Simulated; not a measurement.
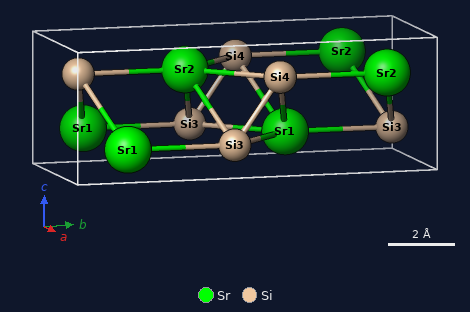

Fig. 1: The structure as given in the input (ball-and-stick view of the cell 2 times as large as that of the calculation, set on its symmetry axes, seen slightly off an axis; atoms are numbered from 1 in the order of the input). An atom can appear more than once, as a periodic image. Near neighbours in the periodic cell (some may lie outside the picture): Sr has 7 Si at 3.25 to 3.38 Å; Si has 2 Si at 2.49 Å and 7 Sr at 3.25 to 3.38 Å.

# SrSi: density-of-states calculation

SrSi (Cmcm, 4 atoms in the cell), computed with DFT HSE06 form with screening 0.3 1/A, scalar-relativistic, plane waves, PAW, no spin polarisation.

Figures and captions count atoms from 1; the log counts them from 0 in places.

## What the program printed
```
Warning: output.stress: scf.convergence.dr2_threshold = 1e-7 eV (the SCF's general default) is looser than the 4e-10 eV advised for a printed stress (1e-10 eV for each atom of the cell: 4). What an SCF threshold leaves in a stress goes as its square root, and in the free energy as the threshold itself, and one threshold admits the most on a small cell: of the crystals measured, under no hybrid functional and no lock of the moments, on runs that ended without the residual-converged pass, on stresses that held no estimate of that error, the worst erred by over 100 MPa in a component at 1e-7 eV an atom and by under 5 at 1e-10. Set scf.convergence.dr2_threshold to 4e-10 eV or tighter. The threshold is an SCF's pass mark: one that does not reach it within its budget of iterations ends unconverged, or closes short of it on a stop that the run arms, and scf.convergence.dr2_threshold's page says what that costs each kind of run
Warning: output.stress: scf.exx.energy_threshold = 1e-6 eV is looser than the 4e-8 eV advised for a stress under a hybrid functional (1e-8 eV for each atom of the cell: 4). Every SCF of the exchange loop can meet its threshold on dr2 while the loop round them stops early: no threshold on dr2 bounds what that leaves in the stress. Set scf.exx.energy_threshold to 4e-8 eV or tighter. The threshold is the loop's pass mark: a loop that does not reach it within its budget of cycles ends unconverged, and scf.exx.energy_threshold's page has the law
scf.n_extra_bands = 11 over 14 filled bands (N_el = 28.0): the run solves 25 bands
Engine: dft, aarch64-unknown-linux-gnu
Pseudopotentials: kind: paw
Pseudopotential: Sr, paw, valence charge 10, recommended cutoff 420 eV (normal), Sr.paw
Pseudopotential: Si, paw, valence charge 4, recommended cutoff 420 eV (normal), Si.paw
Functional definition: unnamed
  parameter a_1 = 0.25
  parameter omega_1 = 0.3/angstrom
  exchange = pbe_x + (-a_1)*pbe_x_sr(omega_1) + a_1*exact_x_sr(omega_1)
  correlation = pbe_c
Crystal: 4 atoms, lattice volume = 110.542 Å³
Basis set: ecut = 420 eV, 2161 PW (Γ), exchange–correlation on 90×90×60 points (8 copies of the dense FFT grid, shifted against one another)
Bands: 25, of which v1, the nominal top of the filled ones, is band 14 counted from 1 (13 counted from 0)
Symmetry: 8 space group operations
Space group: Cmcm (ITA 63), of the structure as read, at distance tolerance 4.8e-5 Å
k-points: 21 of 64
Non-local potential: Sr, projectors of the file, l = 0: 3, l = 1: 2, l = 2: 2
Non-local potential: Si, projectors of the file, l = 0: 2, l = 1: 2, l = 2: 2
PAW form: soft (Blöchl's): semilocal exchange-correlation on the pseudo side does not see the compensation charge
PAW frozen core: Sr, regenerated for the run's functional, and the local potential with it (the file was generated under x = pbe(κ = 0.804, μ = 0.2195149727645171), c = pbe(β = 0.06672455060314922))
PAW frozen core: Si, regenerated for the run's functional, and the local potential with it (the file was generated under x = pbe(κ = 0.804, μ = 0.2195149727645171), c = pbe(β = 0.06672455060314922))
PAW one-centre angular grid: Sr, 110 points (default); XC on 64 Gauss nodes
PAW one-centre angular grid: Si, 110 points (default); XC on 64 Gauss nodes
Initial density: superposition of atomic densities (neutral atoms: chi_scale 0, normalization atom), corrected by the library's trained network
Initial wavefunctions: pseudopotential atomic-orbital guess
Functional: x = pbe(κ = 0.804, μ = 0.2195149727645171), c = pbe(β = 0.06672455060314922), warm-up for x = pbe(κ = 0.804, μ = 0.2195149727645171) + 0.25 (exact − pbe) at short range (hse, ω = 0.3 Å⁻¹), c = pbe(β = 0.06672455060314922)
SCF iter   1: F=—  HF=-8361.903142 eV  |F-HF|=—  |Δ(HF+E_count)|=         —  Δρ=2.11e-3  dr2=1.01e-2  ethr=1.77e-3  ⟨swp⟩=12.2  Hψ=3089  notcnv=0
preconditioner: auto → none  [insulator: Δε(μ)=0.194 eV  Ē_g=7.273 eV  σ=0.050 eV  W_gap=0.77  n_scr=24 (ndim 8)  ℏωp=12.2 eV  f_vac=0.000  D(μ)=1.24/eV (n_scr^D=2)]
SCF iter   2: F=—  HF=-8361.902279 eV  |F-HF|=—  |Δ(HF+E_count)|=   8.63e-4  Δρ=1.05e-3  dr2=3.23e-3  ethr=3.59e-5  ⟨swp⟩=3.6  Hψ=1241  notcnv=0  defer=1
SCF iter   3: F=—  HF=-8361.901781 eV  |F-HF|=—  |Δ(HF+E_count)|=   4.98e-4  Δρ=5.43e-4  dr2=3.57e-4  ethr=1.15e-5  ⟨swp⟩=3.0  Hψ=921  notcnv=0
iter 4 solved again at ethr=1.19e-7 eV; its pass at ethr=1.27e-6 eV (dr2=3.33e-5 eV) is discarded
SCF iter   4: F=—  HF=-8361.901842 eV  |F-HF|=—  |Δ(HF+E_count)|=   6.11e-5  Δρ=1.70e-4  dr2=3.22e-5  ethr=1.19e-7  ⟨swp⟩=3.6  Hψ=1734  notcnv=0
SCF iter   5: F=—  HF=-8361.901858 eV  |F-HF|=—  |Δ(HF+E_count)|=   1.57e-5  Δρ=4.35e-5  dr2=1.75e-6  ethr=1.15e-7  ⟨swp⟩=3.0  Hψ=890  notcnv=0
SCF iter   6: F=—  HF=-8361.901860 eV  |F-HF|=—  |Δ(HF+E_count)|=   2.11e-6  Δρ=6.26e-6  dr2=4.69e-8  ethr=6.24e-9  ⟨swp⟩=3.3  Hψ=951  notcnv=0
SCF iter   7: F=—  HF=-8361.901860 eV  |F-HF|=—  |Δ(HF+E_count)|=   4.29e-8  Δρ=2.08e-6  dr2=2.73e-9  ethr=1.67e-10  ⟨swp⟩=3.4  Hψ=1074  notcnv=0
SCF iter   8: F=-8361.901860 eV  HF=-8361.901860 eV  |F-HF|=7.28e-12  |Δ(HF+E_count)|=   1.09e-9  Δρ=1.96e-7  dr2=5.18e-11  ethr=9.75e-12  ⟨swp⟩=3.2  Hψ=1067  notcnv=0
SCF 1 converged in 8 iterations: F = -8361.901860 eV  dr2 = 5.18e-11
  greatest PAW one-centre occupation: 0.987 electrons in one spin orbital (limit 2), on the Sr atom at site 1 (counted from 0), in its partial waves of l = 0
Initial density: handed on by an earlier stage of this run
Initial wavefunctions: those handed on with the density
Functional: x = pbe(κ = 0.804, μ = 0.2195149727645171) + 0.25 (exact − pbe) at short range (hse, ω = 0.3 Å⁻¹), c = pbe(β = 0.06672455060314922)
Exchange kernel: α = 0.2500, screened, ω = 0.3000 Å⁻¹, Wigner–Seitz truncation, v(0) = 502.6050 eV·Å³, q-mesh 4×4×4, nearest image of the exchange supercell L = 16.25 Å, pair-density grid 24×24×18, without the augmentation charges, whose exchange is taken in its separable form by FFT convolution over the k-point mesh (sized by the pseudopotential files, 30×45×30 at the most), smooth part of the exact exchange by density-matrix convolution
Frozen-core exchange: fock
iter 1 solved again at ethr=3.14e-5 eV; its pass at ethr=1.00e-1 eV (dr2=8.79e-3 eV) is discarded
SCF iter   1: F=—  HF=-8367.951147 eV  |F-HF|=—  |Δ(HF+E_count)|=         —  Δρ=2.39e-3  dr2=1.08e-2  ethr=3.14e-5  ⟨swp⟩=5.1  Hψ=2869  notcnv=0
preconditioner: auto → none  [insulator: Δε(μ)=0.089 eV  Ē_g=8.235 eV  σ=0.050 eV  W_gap=0.56  n_scr=24 (ndim 8)  ℏωp=12.2 eV  f_vac=0.000  D(μ)=0.97/eV (n_scr^D=2)]
SCF iter   2: F=—  HF=-8367.948086 eV  |F-HF|=—  |Δ(HF+E_count)|=   3.06e-3  Δρ=1.14e-3  dr2=2.45e-3  ethr=3.14e-5  ⟨swp⟩=3.0  Hψ=891  notcnv=0
preconditioner: auto → Kerker (q_TF=auto, 2.170 Å⁻¹)  [metal: Δε(μ)=0.089 eV  Ē_g=8.186 eV  σ=0.050 eV  W_gap=0.50  n_scr=24 (ndim 8)  ℏωp=12.2 eV  f_vac=0.000  D(μ)=0.78/eV (n_scr^D=2)]
SCF iter   3: F=—  HF=-8367.952187 eV  |F-HF|=—  |Δ(HF+E_count)|=   4.10e-3  Δρ=9.28e-4  dr2=1.23e-3  ethr=7.05e-6  ⟨swp⟩=3.5  Hψ=972  notcnv=0
SCF iter   4: F=—  HF=-8367.951927 eV  |F-HF|=—  |Δ(HF+E_count)|=   2.60e-4  Δρ=5.64e-4  dr2=5.11e-4  ethr=4.29e-6  ⟨swp⟩=2.0  Hψ=833  notcnv=0
SCF iter   5: F=—  HF=-8367.951769 eV  |F-HF|=—  |Δ(HF+E_count)|=   1.58e-4  Δρ=6.24e-5  dr2=2.19e-5  ethr=1.70e-6  ⟨swp⟩=3.0  Hψ=897  notcnv=0
SCF iter   6: F=—  HF=-8367.951874 eV  |F-HF|=—  |Δ(HF+E_count)|=   1.05e-4  Δρ=8.11e-5  dr2=2.70e-5  ethr=1.77e-8  ⟨swp⟩=4.4  Hψ=1556  notcnv=0
SCF iter   7: F=-8367.951867 eV  HF=-8367.951867 eV  |F-HF|=2.95e-7  |Δ(HF+E_count)|=   7.09e-6  Δρ=1.70e-5  dr2=1.29e-6  ethr=1.77e-8  ⟨swp⟩=3.9  Hψ=1012  notcnv=0
SCF 2 stopped early in 7 iterations: F = -8367.951867 eV  dr2 = 1.29e-6
  Residual-converged pass: ⟨swp⟩=4.6  Hψ=1333  notcnv=0  max |occ|·‖R‖ = 6.6e-6 eV (tolerance 6.7e-6 eV)  dr2=1.30e-6  dr2_onsite=3.08e-8  max |Δocc| = 9.4e-9
hybrid outer 1: dexx = +5.119e-3 eV, tail = 5.09e-6 eV
Exchange kernel: α = 0.2500, screened, ω = 0.3000 Å⁻¹, Wigner–Seitz truncation, v(0) = 502.6050 eV·Å³, q-mesh 4×4×4, nearest image of the exchange supercell L = 16.25 Å, pair-density grid 24×24×18, without the augmentation charges, whose exchange is taken in its separable form by FFT convolution over the k-point mesh (sized by the pseudopotential files, 30×45×30 at the most), smooth part of the exact exchange by density-matrix convolution
Frozen-core exchange: fock
SCF iter   1: F=—  HF=-8367.951912 eV  |F-HF|=—  |Δ(HF+E_count)|=         —  Δρ=2.59e-5  dr2=5.62e-7  ethr=9.09e-8  ⟨swp⟩=6.4  Hψ=1636  notcnv=0
preconditioner: auto → none  [insulator: Δε(μ)=0.080 eV  Ē_g=8.213 eV  σ=0.050 eV  W_gap=0.53  n_scr=24 (ndim 8)  ℏωp=12.2 eV  f_vac=0.000  D(μ)=0.94/eV (n_scr^D=2)]
SCF iter   2: F=—  HF=-8367.951911 eV  |F-HF|=—  |Δ(HF+E_count)|=   1.12e-7  Δρ=1.18e-5  dr2=6.89e-8  ethr=1.74e-9  ⟨swp⟩=3.0  Hψ=967  notcnv=0
SCF iter   3: F=—  HF=-8367.951911 eV  |F-HF|=—  |Δ(HF+E_count)|=   3.20e-8  Δρ=2.70e-6  dr2=2.12e-8  ethr=2.12e-10  ⟨swp⟩=3.9  Hψ=996  notcnv=0  defer=11
SCF iter   4: F=—  HF=-8367.951911 eV  |F-HF|=—  |Δ(HF+E_count)|=   4.11e-9  Δρ=7.91e-7  dr2=1.27e-9  ethr=6.45e-11  ⟨swp⟩=3.4  Hψ=1072  notcnv=0  defer=2
SCF iter   5: F=-8367.951911 eV  HF=-8367.951911 eV  |F-HF|=1.27e-10  |Δ(HF+E_count)|=  8.00e-10  Δρ=3.94e-7  dr2=2.04e-10  ethr=3.91e-12  ⟨swp⟩=4.5  Hψ=1251  notcnv=0  defer=12
SCF 3 converged in 5 iterations: F = -8367.951911 eV  dr2 = 2.04e-10
  Residual-converged pass: ⟨swp⟩=4.0  Hψ=1176  notcnv=0  max |occ|·‖R‖ = 2.6e-7 eV (tolerance 2.7e-7 eV)  dr2=2.08e-10  dr2_onsite=8.86e-12  max |Δocc| = 3.4e-13
```

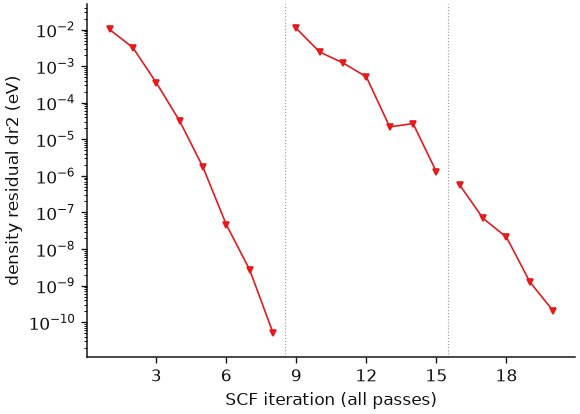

Fig. 2: Convergence of the self-consistent field: density residual dr2 against the SCF iteration. The run starts with a semilocal functional; after that each stretch between dotted lines is one SCF of the hybrid functional between two exact rebuilds of the exchange operator by the outer loop. Early passes are stopped at a loose threshold. The passes take 8, 7 and 5 iterations.

```
hybrid outer 2: dexx = +1.151e-7 eV, tail = 2.92e-9 eV, Δε = 1.05e-3 eV (about 2.48e-5 eV left of the loop's levels), ΔF = 1.76e-3 eV/Å (tail 2.05e-4)
hybrid SCF converged: 2 outer / 12 inner (+8 warm-up), last move |dexx| = 1.15e-7 eV, tail = 2.92e-9 eV
Stability not checked: this state was not tested for a lower state beside it, because the functional holds exact exchange (a hybrid, or Hartree-Fock), whose exchange loop this test does not read (fock_operator; see scf.lower_state_search)
Free energy (F): -8367.951912 eV
Frozen-core exchange: fock
Harris-Foulkes:  -8367.951912 eV  (|F-HF|=1.27e-10)
Internal energy: -8367.950733 eV  (E = F + TS)
E sigma→0 (E₀):  -8367.951322 eV
Entropy (-TS):   -0.001178 eV (-0.295 meV/atom)
Fermi energy:    7.900306 eV
--- Per-component energies (eV) ---
  E_band       = -213.112076
  E_kinetic    = 570.191120
  E_local      = -1365.869317  (includes V_loc(G=0)·N_el)
  E_nonlocal   = 452.574760
  E_hartree    = 333.387177
  E_xc         = -372.813135
  E_vxc        = -339.562321  (∫ρ·V_xc dr)
  E_exx        = -52.354157  (= α·E_x^exact, valence–valence)
  E_paw        = -6451.700623  (= ΣΔE_a)
  E_vpaw       = -92.512458  (= ΣTr[D̂ρ^β])
  E_aug_tail   = 0.000011  (compensation charges beyond the density's cutoff)
  E_ewald      = -1480.506778
  E_core_change = -0.859792  (= ΣΔE_core)
  E_smearing   = -0.001178  (= −TS)
  E_closure    = 0.000000  (closes the sum)
  Σ components = -8367.951912   (vs F -8367.951912, Δ=0.00e0)
--- Forces (eV/Å), atoms counted from 1 ---
  atom   1  Sr    -0.00000000    -0.17469855     0.00000000
  atom   2  Sr     0.00000000     0.17469855     0.00000000
  atom   3  Si     0.00000000     0.10029566     0.00000000
  atom   4  Si    -0.00000000    -0.10029566     0.00000000
  max |Σ_I F_I| component: 0.00e0 eV/Å
--- Stress (GPa, compression-positive) ---
        0.609335      -0.000000      -0.000000
       -0.000000      -1.115650       0.000000
       -0.000000       0.000000       0.247556
  P = ⅓ Tr σ = -0.0863 GPa (-0.863 kbar)
--- Band table (eV; the first three rows and the last of 21) ---
  k-point 0: bands = ["-30.4133", "-30.3615", "-11.4627", "-11.2585", "-11.2013", "-11.1662", "-11.0645", "-11.0123", "-3.0654", "1.9909", "5.3069", "5.3127", "5.6794", "7.4469", "8.9791", "9.1072", "10.7256", "11.3007", "11.6376", "11.9156", "12.2532", "12.2794", "12.3382", "12.5959", "13.7048"]
  k-point 1: bands = ["-30.4001", "-30.3635", "-11.3958", "-11.2572", "-11.2340", "-11.1934", "-11.1501", "-11.1109", "-2.4380", "1.5110", "4.1074", "5.4984", "5.7802", "7.5870", "8.3555", "9.1456", "9.9721", "10.3554", "11.8209", "12.4904", "12.8491", "13.1120", "13.4394", "13.6884", "14.1937"]
  k-point 2: bands = ["-30.3762", "-30.3762", "-11.3217", "-11.3217", "-11.2354", "-11.2354", "-11.1974", "-11.1974", "-0.6999", "-0.6999", "5.1403", "5.1403", "6.1718", "6.1718", "7.9048", "7.9048", "10.9746", "10.9746", "12.2119", "12.2119", "13.6620", "13.6620", "14.0825", "14.0825", "14.2572"]
  k-point 20: bands = ["-30.3761", "-30.3761", "-11.4714", "-11.4714", "-11.1989", "-11.1989", "-11.0872", "-11.0872", "-0.5446", "-0.5446", "4.4392", "4.4392", "6.4617", "6.4617", "9.2297", "9.2297", "10.2933", "10.2933", "10.5673", "10.5673", "12.8056", "12.8056", "14.4171", "14.4171", "16.1834"]
--- Löwdin populations: 4 sites ---
  site symbol       q [e]
     0     Sr      8.4928
     1     Sr      8.4928
     2     Si      5.1608
     3     Si      5.1608
  spilling = 0.024746 (of n_electrons = 28.000000)
```

## File populations.tsv
```
# site	symbol	l	j	q
# orbitals = lowdin
# n_electrons = 28.000000
# spilling = 0.024746
0	Sr	0_4S	-	1.968284
0	Sr	0_5S	-	0.539952
0	Sr	1_4P	-	5.984531
1	Sr	0_4S	-	1.968284
1	Sr	0_5S	-	0.539952
1	Sr	1_4P	-	5.984531
2	Si	0_3S	-	1.486901
2	Si	1_3P	-	3.673884
3	Si	0_3S	-	1.486901
3	Si	1_3P	-	3.673884
```

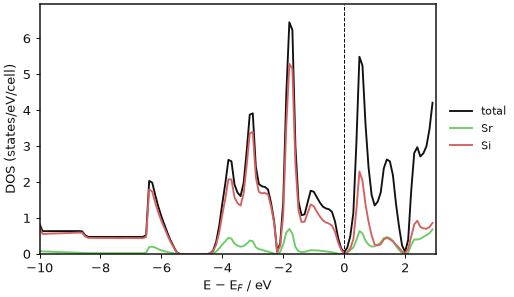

Fig. 3: Density of states (projected on Löwdin-orthogonalised atomic shells), with energies from the Fermi level. There are states at the Fermi level: a metal at this level of theory.

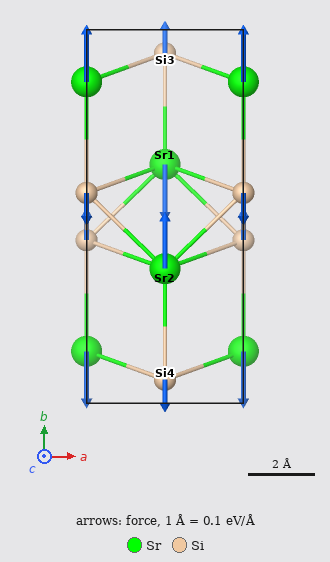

Fig. 4: Forces on the atoms as blue arrows (ball-and-stick view of the cell 2 times as large as that of the calculation, set on its symmetry axes, along the c axis; atoms are numbered from 1 in the order of the input). The largest act on Sr1, Sr2 (0.17 eV/Å); Si3, Si4 (0.10 eV/Å). The geometry is not a stationary point of this energy.

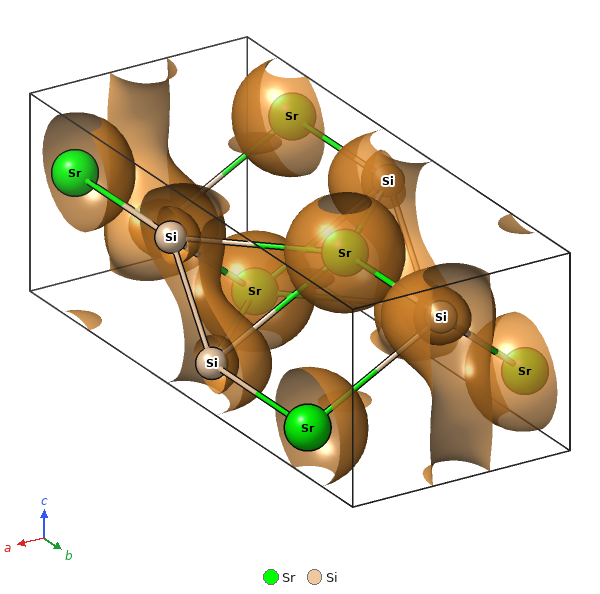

Fig. 5: Isosurface of the valence pseudo-density at 0.3 e/Å³ (orange), seen at an oblique angle. Sticks mark near contacts. The outline is the cell set on symmetry axes. At this value the density is joined into chains; it holds about 65 % of the electrons treated as valence (semicore included). It is pinched off along the Sr–Si (3.25 Å), Sr–Si (3.32 Å) and Sr–Si (3.38 Å) contacts. On the grid the lowest density along these lines, outside the cores, is 0.43 e/Å³ (Si–Si, 2.49 Å), 0.12 e/Å³ (Sr–Si, 3.25 Å), 0.11 e/Å³ (Sr–Si, 3.32 Å) and 0.11 e/Å³ (Sr–Si, 3.38 Å). Core electrons are frozen (PAW), so the fields are smoothed inside the atomic spheres.

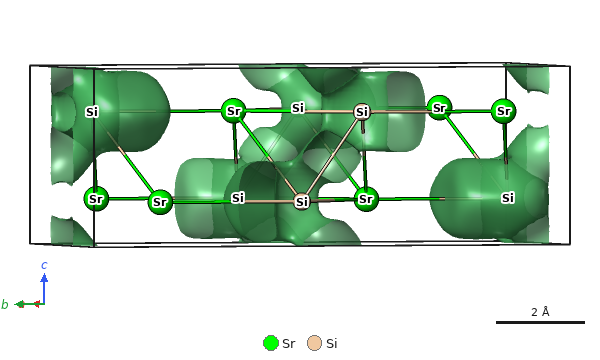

Fig. 6: Isosurface of the ELF at 0.7 (green), seen at an oblique angle. Only the valence region is drawn (cores and ρ < 0.01 e/Å³ removed). Sticks mark near contacts. The outline is the cell set on symmetry axes. Values along the shortest contacts: Sr–Si (3.25 Å): the ELF peaks at about 0.80 in the valence shell of Si, 1.0 Å from its nucleus, and drops to about 0.10 between the two atoms (no shared pair; the contact is polar).

This output came from the following input.

## The input
```yaml
crystal:
  lattice:
    - [2.3895285394, -5.694319923, 0.0]
    - [2.3895285394, 5.694319923, 0.0]
    - [0.0, 0.0, 4.062045731]
  atoms:
    - { symbol: Sr, position: [0.8604816935, 0.1395183065, 0.25] }
    - { symbol: Sr, position: [0.1395183065, 0.8604816935, 0.75] }
    - { symbol: Si, position: [0.5633110296, 0.4366889704, 0.25] }
    - { symbol: Si, position: [0.4366889704, 0.5633110296, 0.75] }
basis:
  ecutwfc: 420
  ecutrho_ratio: 4
kpoints:
  mp_grid: { grid: [4, 4, 4] }
hamiltonian:
  xc: { preset: hse06, exx: { coeff: 0.25, omega: 0.3 } }
scf:
  occupations: { method: gaussian, width: 0.05 }
  n_extra_bands: 11
output:
  forces: true
  stress: true
  eigenvalues: true
  populations: true
  dos: { projected: true, de: 0.02 }
  write_density: true
  write_potential: true
  elf: true
  volumetric_format: npy
```

Launched with:
```bash
dft run input.yaml --threads 4 --pin off --max-ram 8192MiB --backend cpu --events-out ev --progress --plain --runs-dir out
```

## Key numbers

| quantity | value |
| --- | --- |
| outcome | converged |
| space group (tolerance 0.01 Å) | Cmcm (63) |
| electrons treated | 28 |
| free energy | −8367.9519 eV |
| Fermi energy | 7.900 eV |
| gap on the k-point mesh | none (metallic) |
| pressure | −0.09 GPa |
| largest force (length of the vector) | 0.175 eV/Å |
| hardware | 4 threads of Arm Neoverse V1, 24 GiB of memory available, shared host |
| wall time | 24 s (CPU time 85 s) |
| peak memory | 1.7 GiB |

The program warns: the exchange loop's threshold is looser than advised for the stress; the SCF threshold is looser than advised for the printed stress.
